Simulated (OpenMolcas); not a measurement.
**A workflow on SF2 (sulfur difluoride)**

Aim: a series of 8 runs (HF/def2-TZVP, CASSCF(20,12)/def2-TZVP, CASPT2(20,12)/def2-TZVP, CASPT2[IPEA 0](20,12)/def2-TZVP, SC-NEVPT2(20,12)/def2-TZVP, PC-NEVPT2(20,12)/def2-TZVP, MC-PDFT[tPBE](20,12)/def2-TZVP, MC-PDFT[ftPBE](20,12)/def2-TZVP) of SF2 (sulfur difluoride). 

The calculation is run with OpenMolcas 26.06.

**1. Starting point**

SF2: 3 atoms, total charge 0, spin state singlet. As SMILES, `FSF`. The shape is that of a PBE0-D4/def2-TZVP optimisation.

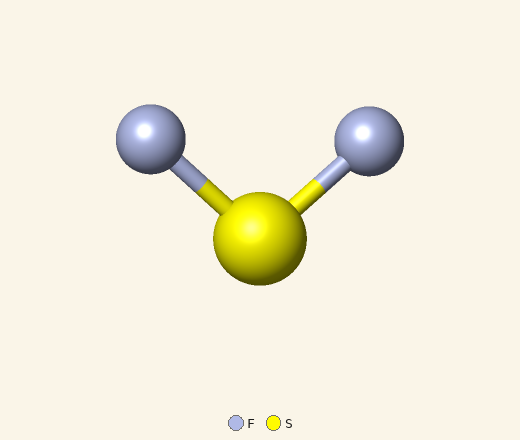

The structure, seen from a chosen angle (fluorine light blue, sulfur yellow).

**2. The energy at HF/def2-TZVP (run 1)**

Input file step1.inp:

```
* F2S Hartree-Fock
>>> EXPORT MOLCAS_PRINT=2

&GATEWAY
 BasLib
 $CurrDir
 Coord
 3
 angstrom
 F        0.440140       1.116450       0.365400
 S       -0.601990       0.126530      -0.315250
 F        0.161840      -1.242970      -0.050150
 Basis
 def2-TZVP
 Group
 NoSym

&SEWARD

&SCF
 PrOrbitals
 1
```

The basis set def2-TZVP is read from a file made from the Basis Set Exchange's data (not shown).

Run with:

```sh
$ export MOLCAS_MEM=1860
$ pymolcas step1.inp > step1.log
```

The program printed:

```text
--- Start Module: gateway ---
[...]
--- Stop Module: gateway /rc=_RC_ALL_IS_WELL_ ---
--- Start Module: seward ---
[...]
      Basis functions           99
--- Stop Module: seward /rc=_RC_ALL_IS_WELL_ ---
[...]
--- Start Module: scf ---
[...]
       Convergence after  11 Iterations
[...]
::    Total SCF energy                               -596.4496197748
[...]
      Total spin, S                                     0.0000000000
[...]
      Total electronic charge=   34.000000
      Total            charge=   -0.000000
[...]
      Dipole Moment (debye):
      Origin of the operator (angstrom)=   -0.1116    0.0235   -0.0585
                   X= -1.2410E+00               Y=  2.6082E-01               Z= -6.4991E-01           Total=  1.4250E+00
      Quadrupole Moment (debye*angstrom):
[...]
--- Stop Module: scf /rc=_RC_ALL_IS_WELL_ ---
[...]
```

Run time: 8.1 s. Hardware: 1 thread of Arm Neoverse V1, shared host; peak memory 0.55 GiB.

**3. The energy at CASSCF(20,12)/def2-TZVP (run 2)**

Input file step2.input:

```
* F2S CASSCF
&GATEWAY
BASLIB=$CurrDir
COORD
3
angstrom
F        0.440140       1.116450       0.365400
S       -0.601990       0.126530      -0.315250
F        0.161840      -1.242970      -0.050150
BASIS=def2-TZVP
GROUP=NoSym
&SEWARD
&RASSCF
FILEORB=$CurrDir/step1.ScfOrb
SPIN=1
NACTEL=20 0 0
INACTIVE=7
RAS2=12
ORBLISTING=Nothing
```

The basis set def2-TZVP is read from a file made from the Basis Set Exchange's data (not shown).

Run with:

```sh
$ export MOLCAS_MEM=1860
$ pymolcas step2.input > step2.log
```

The program printed:

```text
--- Start Module: gateway ---
[...]
--- Stop Module: gateway /rc=_RC_ALL_IS_WELL_ ---
--- Start Module: seward ---
[...]
      Basis functions           99
--- Stop Module: seward /rc=_RC_ALL_IS_WELL_ ---
[...]
--- Start Module: rasscf ---
[...]
      Number of active orbitals                 12
[...]
      Spin quantum number                      0.0
[...]
      Active orbitals                           12
[...]
      Number of CSFs                          1716
[...]
      Number of root(s) required                 1
[...]
      Convergence after 15 iterations
[...]
      printout of CI-coefficients larger than  0.05 for root  1
      energy=    -596.508756
      conf/sym  111111111111     Coeff  Weight
             1  222222222200   0.98411 0.96848
            60  222222220202  -0.06031 0.00364
           253  222u2222d2ud  -0.10305 0.01062
           763  222022222202  -0.06306 0.00398
      Natural orbitals and occupation numbers for root  1
      sym 1:   1.999747   1.999739   1.998483   1.972906   1.996056   1.999767   1.999763   1.995838   1.974437   1.999439
               0.028917   0.034907
[...]
::    RASSCF root number  1 Total energy:   -596.50875568
[...]
      Total electronic charge=   34.000000
      Total            charge=   -0.000000
[...]
      Dipole Moment (debye):
      Origin of the operator (angstrom)=   -0.1116    0.0235   -0.0585
                   X= -9.8066E-01               Y=  2.0610E-01               Z= -5.1356E-01           Total=  1.1260E+00
      Quadrupole Moment (debye*angstrom):
[...]
--- Stop Module: rasscf /rc=_RC_ALL_IS_WELL_ ---
[...]
```

Run time: 17 s. Hardware: 1 thread of Arm Neoverse V1, shared host; peak memory 0.55 GiB.

Runs 3 to 5 aren't shown in full; the table further down has their settings and results.

**4. A single-point energy at PC-NEVPT2(20,12)/def2-TZVP (run 6)**

Input file step6.inp:

```
* F2S NEVPT2

&GATEWAY
 BasLib=$CurrDir
 Coord
 3
 angstrom
 F        0.440140       1.116450       0.365400
 S       -0.601990       0.126530      -0.315250
 F        0.161840      -1.242970      -0.050150
 Basis=def2-TZVP
 Group=NoSym

&SEWARD

&RASSCF
 FileOrb=$CurrDir/step2.RasOrb
 Spin=1
 Nactel=20 0 0
 Inactive=7
 Ras2=12
 OrbListing=Nothing

&CASPT2
 PC-NEVPT2
 Frozen=7
```

The basis set def2-TZVP is read from a file made from the Basis Set Exchange's data (not shown).

Run with:

```sh
$ export MOLCAS_MEM=1860
$ pymolcas step6.inp > step6.log
```

The program printed:

```text
--- Start Module: gateway ---
[...]
--- Stop Module: gateway /rc=_RC_ALL_IS_WELL_ ---
[...]
      Basis functions           99
[...]
--- Start Module: rasscf ---
[...]
      Number of active orbitals                 12
[...]
      Spin quantum number                      0.0
[...]
      Active orbitals                           12
[...]
      Number of CSFs                          1716
[...]
      Number of root(s) required                 1
[...]
      Convergence after  7 iterations
[...]
      printout of CI-coefficients larger than  0.05 for root  1
      energy=    -596.508756
      conf/sym  111111111111     Coeff  Weight
             1  222222222200  -0.98411 0.96848
            60  222222220202   0.06032 0.00364
           253  222u2222d2ud   0.10305 0.01062
           763  222022222202   0.06306 0.00398
      Natural orbitals and occupation numbers for root  1
      sym 1:   1.999747   1.999739   1.998484   1.972907   1.996057   1.999767   1.999763   1.995839   1.974438   1.999439
               0.028914   0.034906
[...]
::    RASSCF root number  1 Total energy:   -596.50875568
[...]
      Total electronic charge=   34.000000
      Total            charge=   -0.000000
[...]
      Dipole Moment (debye):
      Origin of the operator (angstrom)=   -0.1116    0.0235   -0.0585
                   X= -9.8069E-01               Y=  2.0611E-01               Z= -5.1357E-01           Total=  1.1261E+00
      Quadrupole Moment (debye*angstrom):
[...]
--- Stop Module: rasscf /rc=_RC_ALL_IS_WELL_ ---
[...]
--- Start Module: caspt2 ---
[...]
 ###    WARNING: User changed nr of frozen orbitals.                         ###
 ###############################################################################
[...]
      E2 (Variational):          -0.5585695548
[...]
      E2 (Variational):          -0.5471989879
      Total energy:            -597.0559546675
[...]
      Reference weight:           0.90621
[...]
::    PC-NEVPT2 Root  1     Total energy:   -597.06732523
[...]
--- Stop Module: caspt2 /rc=_RC_ALL_IS_WELL_ ---
[...]
```

It took 50 s on 1 thread of Arm Neoverse V1, shared host; peak memory 0.55 GiB.

Run 7 isn't shown in full; the table further down has it.

**5. A single-point energy at MC-PDFT[ftPBE](20,12)/def2-TZVP (run 8)**

Input file step8.input:

```
&GATEWAY
  BASLIB=$CurrDir
  COORD
  3
  angstrom
  F        0.440140       1.116450       0.365400
  S       -0.601990       0.126530      -0.315250
  F        0.161840      -1.242970      -0.050150
  BASIS=def2-TZVP
  GROUP=NoSym

&SEWARD

&RASSCF
  FILEORB=$CurrDir/step2.RasOrb
  SPIN=1
  NACTEL=20 0 0
  INACTIVE=7
  RAS2=12
  ORBLISTING=Nothing

&MCPDFT
  KSDFT=FT:PBE
```

The basis set def2-TZVP is read from a file made from the Basis Set Exchange's data (not shown).

Run with:

```sh
$ export MOLCAS_MEM=1860
$ pymolcas step8.input > step8.log
```

The program printed:

```text
--- Start Module: gateway ---
[...]
--- Stop Module: gateway /rc=_RC_ALL_IS_WELL_ ---
[...]
      Basis functions           99
[...]
--- Start Module: rasscf ---
[...]
      Number of active orbitals                 12
[...]
      Spin quantum number                      0.0
[...]
      Active orbitals                           12
[...]
      Number of CSFs                          1716
[...]
      Number of root(s) required                 1
[...]
      Convergence after  7 iterations
[...]
      printout of CI-coefficients larger than  0.05 for root  1
      energy=    -596.508756
      conf/sym  111111111111     Coeff  Weight
             1  222222222200  -0.98411 0.96848
            60  222222220202   0.06032 0.00364
           253  222u2222d2ud   0.10305 0.01062
           763  222022222202   0.06306 0.00398
      Natural orbitals and occupation numbers for root  1
      sym 1:   1.999747   1.999739   1.998484   1.972907   1.996057   1.999767   1.999763   1.995839   1.974438   1.999439
               0.028914   0.034906
[...]
::    RASSCF root number  1 Total energy:   -596.50875568
[...]
      Total electronic charge=   34.000000
      Total            charge=   -0.000000
[...]
      Dipole Moment (debye):
      Origin of the operator (angstrom)=   -0.1116    0.0235   -0.0585
                   X= -9.8069E-01               Y=  2.0611E-01               Z= -5.1357E-01           Total=  1.1261E+00
      Quadrupole Moment (debye*angstrom):
[...]
--- Stop Module: rasscf /rc=_RC_ALL_IS_WELL_ ---
[...]
--- Start Module: mcpdft ---
[...]
 ###    WARNING: Deprecation warning: KSDF should be replaced                ###
 ###    with FUNC keyword                                                    ###
 ###############################################################################
[...]
::    MCPDFT root number  1 Total energy:   -597.67172744
--- Stop Module: mcpdft /rc=_RC_ALL_IS_WELL_ ---
[...]
```

Run time: 13 s. Hardware: 1 thread of Arm Neoverse V1, shared host; peak memory 0.55 GiB.

**6. The series**

```csv
run,level,active rule,inactive,energy (Eh),dipole moment (D) of the reference,wall time
1,HF/def2-TZVP,–,–,-596.449620,1.42,8.1 s
2,"CASSCF(20,12)/def2-TZVP",full valence,7,-596.508756,1.13,17 s
3,"CASPT2(20,12)/def2-TZVP",full valence,7,-597.111172,1.13,34 s
4,"CASPT2[IPEA 0](20,12)/def2-TZVP",full valence,7,-597.112347,1.13,35 s
5,"SC-NEVPT2(20,12)/def2-TZVP",full valence,7,-597.055955,1.13,49 s
6,"PC-NEVPT2(20,12)/def2-TZVP",full valence,7,-597.067325,1.13,50 s
7,"MC-PDFT[tPBE](20,12)/def2-TZVP",full valence,7,-597.532227,1.13,13 s
8,"MC-PDFT[ftPBE](20,12)/def2-TZVP",full valence,7,-597.671727,1.13,13 s
```

**7. Results**

| quantity | value |
| --- | --- |
| run 8, MC-PDFT[ftPBE](20,12)/def2-TZVP: total energy | -597.67173 Eh |
| run 8, MC-PDFT[ftPBE](20,12)/def2-TZVP: dipole moment (CASSCF density) | 1.13 D |

**Reading.** Below the HF energy at the same shape and in the same basis (def2-TZVP): CASSCF(20,12) -59.1 mEh; CASPT2(20,12) -661.6 mEh; CASPT2[IPEA 0](20,12) -662.7 mEh; SC-NEVPT2(20,12) -606.3 mEh; PC-NEVPT2(20,12) -617.7 mEh. Active-space methods hold only the correlation inside their space unless a perturbation or CI step follows. All runs together took 3.6 min, the longest 50 s.
